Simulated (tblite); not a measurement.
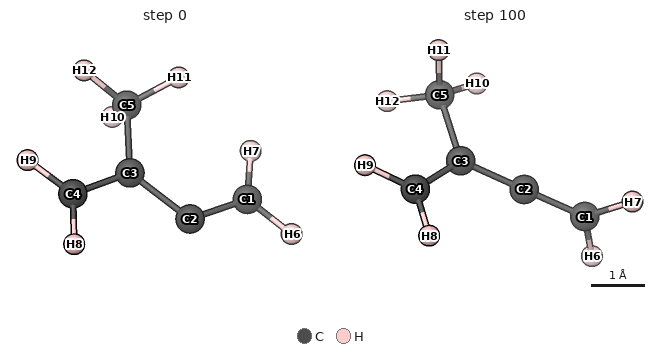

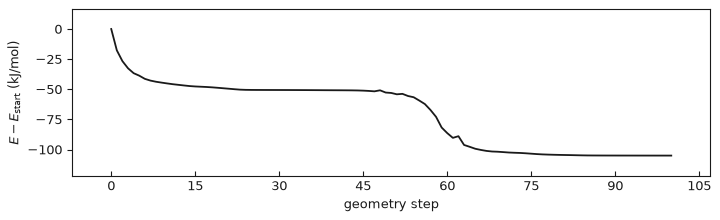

First and last geometry of a relaxation of C5H7 (multiplicity 2), with the history of the run. Style: ball-and-stick. Shown from a free direction.

All numbers below come from GFN2-xTB geometry optimisation, gas phase (tblite 0.8.0). 

What do the curves and the structures tell?

It converged. The energy falls by 105.0 kJ/mol in 100 geometry steps. The atom that moves furthest after the best rigid fit is H7 (1.76 Å). By element the largest moves are H 1.76 Å, C 0.69 Å. Among the contacts that change: C2–C3 1.436 → 1.349 Å, C1–C2 1.332 → 1.288 Å, C3–C4 1.345 → 1.378 Å, C3–C5 1.478 → 1.511 Å. Bond angles that change, for instance: C1–C2–C3 118.2° → 179.3°, C2–C3–C5 124.6° → 118.0°, C2–C3–C4 117.0° → 122.3°. Among other motions, groups turn about C3–C5 by about 70°.

Time and hardware: the GFN2-xTB geometry optimisation behind this (12 atoms in its input) took 0.21 s of wall time on one thread of AMD EPYC 9R45, with a peak memory of 0.18 GiB. The host was shared with other jobs, which can slow a run.
